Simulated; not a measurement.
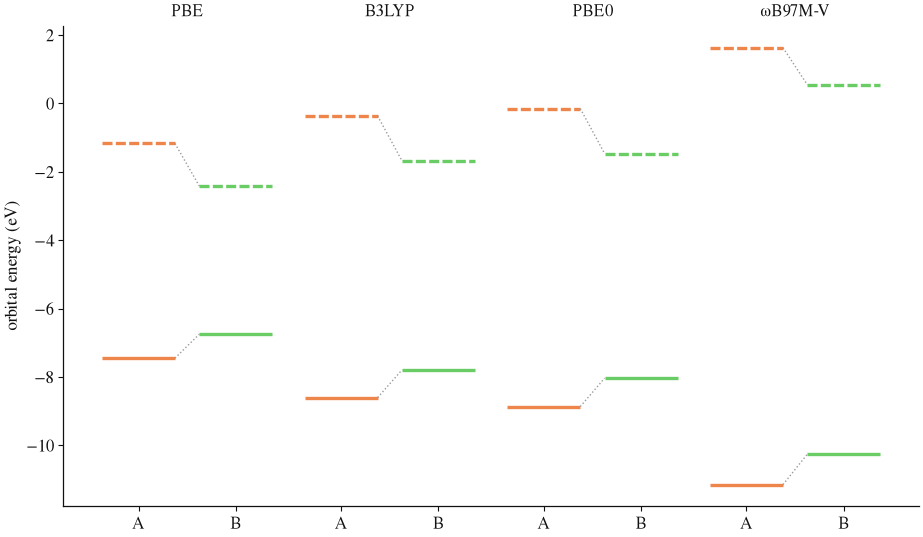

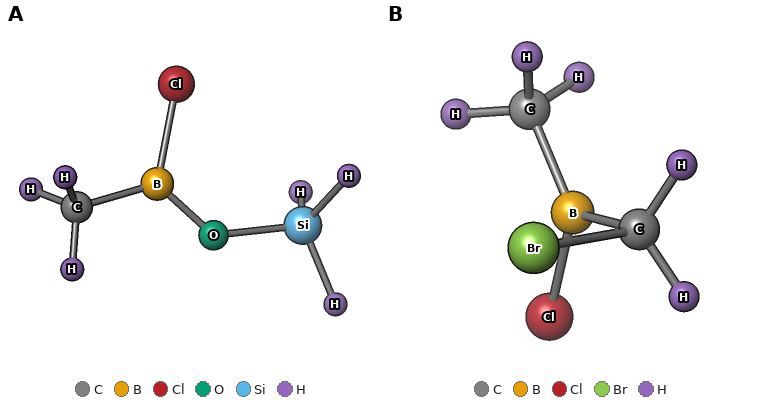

One change: A, CH₆BClOSi (SMILES CB(Cl)O[SiH3]), becomes B, C₂H₅BBrCl (SMILES CB(Cl)CBr). SiH₃O (bound through O) on B is replaced by CH₂Br (bound through C). HOMO (solid) and LUMO (dashed) computed in def2-TZVPP at PBE0-D4/def2-TZVP geometries, both minima by their frequencies, gas phase. Empty levels above zero depend strongly on the basis.

What does the change do to HOMO and LUMO?

PBE: the HOMO rises by 0.70 eV, the LUMO falls by 1.25 eV, and the separation goes from 6.28 to 4.33 eV. B3LYP: the HOMO rises by 0.81 eV, the LUMO falls by 1.31 eV, and the separation goes from 8.24 to 6.12 eV. PBE0: the HOMO rises by 0.83 eV, the LUMO falls by 1.32 eV, and the separation goes from 8.71 to 6.57 eV. ωB97M-V: the HOMO rises by 0.89 eV, the LUMO falls by 1.08 eV, and the separation goes from 12.78 to 10.81 eV.

Do the functionals agree on the effect?

They agree on the direction for both levels; the HOMO shift lies between 0.70 and 0.89 eV and the LUMO shift between −1.32 and −1.08 eV, while the separations themselves differ by up to 6.5 eV between functionals.

Caveats: one conformer of each flexible molecule.
